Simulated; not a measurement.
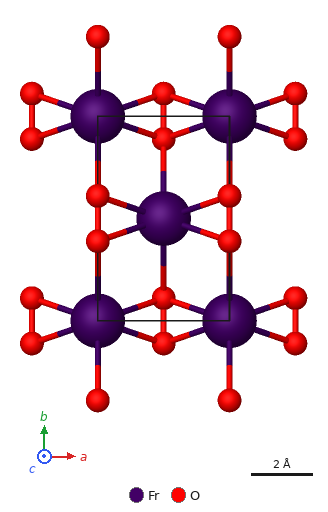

Starting structure of solid FrO (built on the CsO-type type). The picture is a ball-and-stick view of the conventional cell (2 times the calculation's cell), seen along the c axis. Lengths and directions refer to the drawn axes.

Theory: DFT PBEsol, scalar-relativistic, plane waves, PAW.

Input file:
```yaml
crystal:
  lattice:
    - [-2.1669053742, 3.3639528046, 3.880696242]
    - [2.1669053742, -3.3639528046, 3.880696242]
    - [2.1669053742, 3.3639528046, -3.880696242]
  atoms:
    - { symbol: Fr, position: [0.2563348115, 0.2563348115, 0.0] }
    - { symbol: Fr, position: [0.7436651885, 0.7436651885, 0.0] }
    - { symbol: O, position: [0.6108067219, 0.0, 0.6108067219] }
    - { symbol: O, position: [0.3891932781, 0.0, 0.3891932781] }
basis:
  ecutwfc: 600
  ecutrho_ratio: 5
kpoints:
  mp_grid: { grid: [6, 6, 6] }
hamiltonian:
  xc: pbesol
scf:
  occupations: { method: gaussian, width: 0.05 }
output:
  forces: true
  stress: true
  eigenvalues: true
relax:
  f_tol: 0.01
  max_steps: 40
  cell: { stress_tol: 0.1, fix: [volume] }
```

Predict the outcome.

Answer. The atoms keep their places relative to the cell (all moves are under 0.005 Å). The drawn cell changes at constant volume: a 4.334 → 4.356 Å (+0.5 %), b 6.728 → 6.701 Å (−0.4 %), c 7.761 → 7.753 Å (−0.1 %). Near-neighbour distances that change, for instance: Fr1–O3 3.289 → 3.278 Å, Fr1–O3 (another image) 2.971 → 2.976 Å. The space group stays Immm (No. 71). After 2 accepted moves (4 points after the start) the energy has fallen by 0.1 meV per atom. The largest force component goes from 0.012 to 0.0016 eV/Å. The pressure goes from −0.74 to −0.76 GPa. The line search rejected the trial step at point 2 of the run, counted from 0. At 1 point the geometry stayed and the basis and grid were re-selected for the new cell (energy shift of less than 0.05 meV per atom at most each time). The run took roughly 2.3 core-minutes on a shared host.

The structure at the end:

```xyz
4
Lattice="-2.1781 3.3505 3.8763 2.1781 -3.3505 3.8763 2.1781 3.3505 -3.8763" Properties=species:S:1:pos:R:3 pbc="T T T"
Fr    0.0000    0.0000    1.9898
Fr    0.0000    0.0000    5.7628
O     2.1781    0.7457    3.8763
O     0.0000    2.6048    0.0000
```
